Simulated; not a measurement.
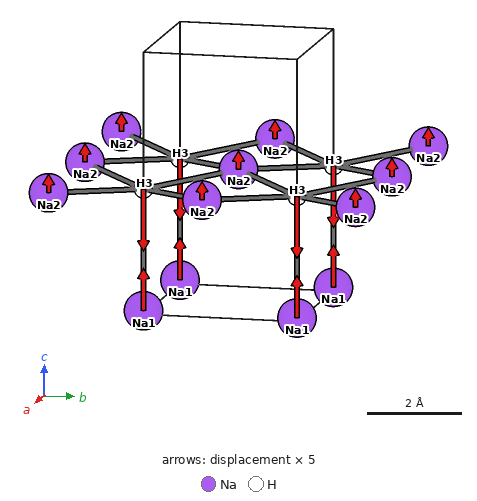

This is a relaxation of solid Na₂H (a generated structure, set up in P4mm) (coarse preliminary run). The starting structure is drawn; red arrows show the displacements (the part carried along by the change of the cell is left out), magnified 5 times.

Style: ball-and-stick. Shown: the cell of the calculation, slightly off an axis.

The calculation used DFT PBE, scalar-relativistic, plane waves, PAW. Set-up: plane-wave cutoff 420 eV; k-point mesh 6 × 6 × 4; occupations gaussian; smearing width 0.1 eV; no spin polarisation; cell and atoms relaxed; force threshold 0.04 eV/Å; at most 70 steps.

Which element moves most?

Hydrogen: up to 0.28 Å, against 0.19 Å for sodium.

What happened in the run?

The atom that moves furthest relative to the cell is H3 (0.28 Å along −c). By element the largest moves are H 0.28 Å, Na 0.19 Å. The volume changes by +4.7 %, with a = b 3.366 → 3.314 Å (−1.6 %), c 5.709 → 6.169 Å (+8.1 %). Near-neighbour distances that change, for instance: Na1–H3 2.650 → 2.399 Å, Na1–Na1 3.366 → 3.314 Å, Na2–H3 2.387 → 2.406 Å. Bond angles that change, for instance: H3–Na2–H3 171.7° → 153.7°, Na2–H3–Na2 171.7° → 153.7°, Na2–H3–Na2 89.7° → 87.0°. The space group stays P4mm (No. 99). Over 3 accepted moves (5 points after the start) the energy falls by 12.3 meV per atom. The largest force component goes from 0.042 to 0.012 eV/Å. The pressure goes from 0.24 to 0.00 GPa. The line search rejected the trial step at point 3 of the run, counted from 0. The SCF was repeated once at an unchanged geometry on a basis and grid sized afresh for the cell, which shifted the energy by 0.4 meV per atom at most. The run took 13 s on 1 thread of Intel(R) Xeon(R) Platinum 8259CL CPU @ 2.50GHz (Skylake/Cascade Lake), on a shared host, peak memory 0.39 GiB.
